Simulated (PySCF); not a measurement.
**C$_{7}$H$_{6}$F$_{2}$ (SMILES C=C1C=C(C(F)F)C1=C): density, localisation and related maps**

Input file:

```
{"job": {"kind": "uv", "xc": "PBE0", "basis": "def2-SVPD", "nstates": 8, "ntriplets": 3}, "charge": 0, "multiplicity": 1}
C     -2.309593    -1.244239     0.104629
C     -1.072213    -0.785282     0.053323
C      0.279300    -1.367380    -0.024112
C      0.870351    -0.149318    -0.025408
C      2.273534     0.337073    -0.073089
F      2.494898     1.108200    -1.173250
F      3.154210    -0.691183    -0.144409
C     -0.422521     0.563762     0.045037
C     -0.815829     1.823440     0.068721
H     -2.520320    -2.300167     0.096073
H     -3.153419    -0.578381     0.156207
H      0.647166    -2.374260    -0.061897
H      2.539262     0.947451     0.808871
H     -1.859387     2.082254     0.110702
H     -0.109853     2.636019     0.036690
```

Run with:

```sh
OMP_NUM_THREADS=1 python probes_run.py task.json out
```

Geometry: GFN2-xTB.

Computed with PBE0/def2-SVPD, SCF density, gas phase (PySCF).

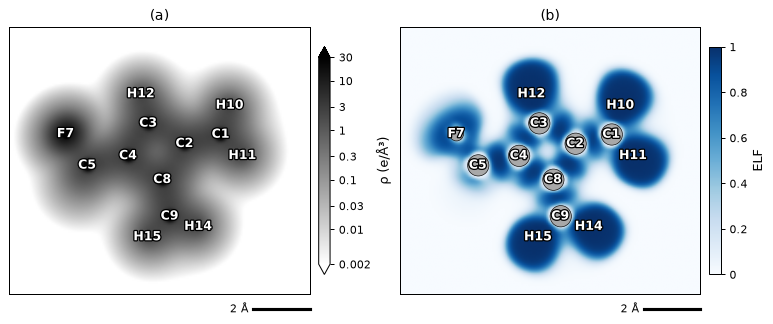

Figure 1. (a) electron density; (b) electron localisation function on the plane of atoms C2, C3 and H12. Grey discs cover the atomic cores in the ELF map.

Interpret the plot.

Answer.
- The plane passes through C, F and H nuclei.
- C–C (1.32 Å): ρ at the midpoint is about 2.3 e/Å³; the ELF peaks at about 0.95 between the atoms; a multiple bond.
- C–F (1.36 Å): the density is about 2.2 e/Å³ at the midpoint, with its minimum of 1.7 e/Å³ about 0.5 Å from C; the ELF peaks at about 0.85 between the atoms: a polar covalent bond.
- C–H (1.07 Å): ρ is about 2.1 e/Å³ halfway; the ELF climbs to about 1 towards the hydrogen, as it does in any bond to H (a covalent bond by its length).
- C–C (1.47 Å): ρ is about 1.8 e/Å³ halfway; the ELF peaks at about 0.95 between the atoms, as expected for a shared electron pair.
- The ELF also peaks beside F7, away from the bonds: lone-pair regions.

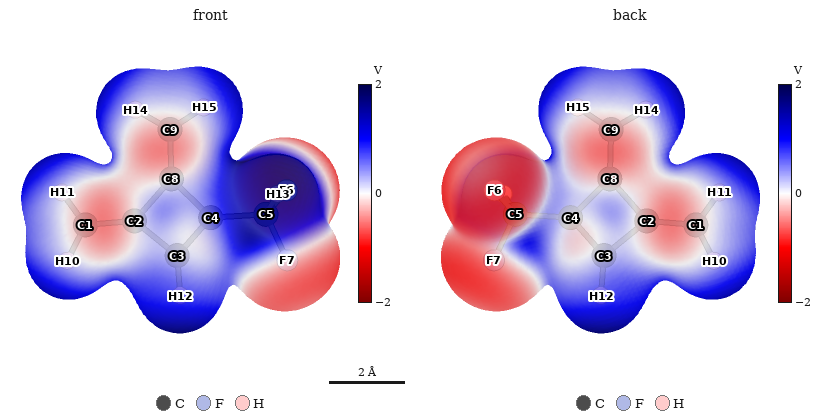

Figure 2. The molecular electrostatic potential painted on the density surface at 0.004 e/bohr³, seen from the front and from behind; red is negative and blue positive.

Which sites attract a positive test charge, and which a negative one?

Answer. A positive charge is drawn to the negative regions and a negative charge to the positive ones. The most negative region (about −0.9 V, or −21 kcal/mol for a unit charge) lies over F6 and F7, the most positive (about +1.8 V, or +42 kcal/mol for a unit charge) over C5, H12 and H13.

Time and hardware: the TDDFT PBE0/def2-SVPD run behind this (15 atoms in its input) took 55 s (wall time) on one thread of Intel Xeon Platinum 8488C, with a peak memory of 0.95 GiB. The host was shared, so the time is rough.
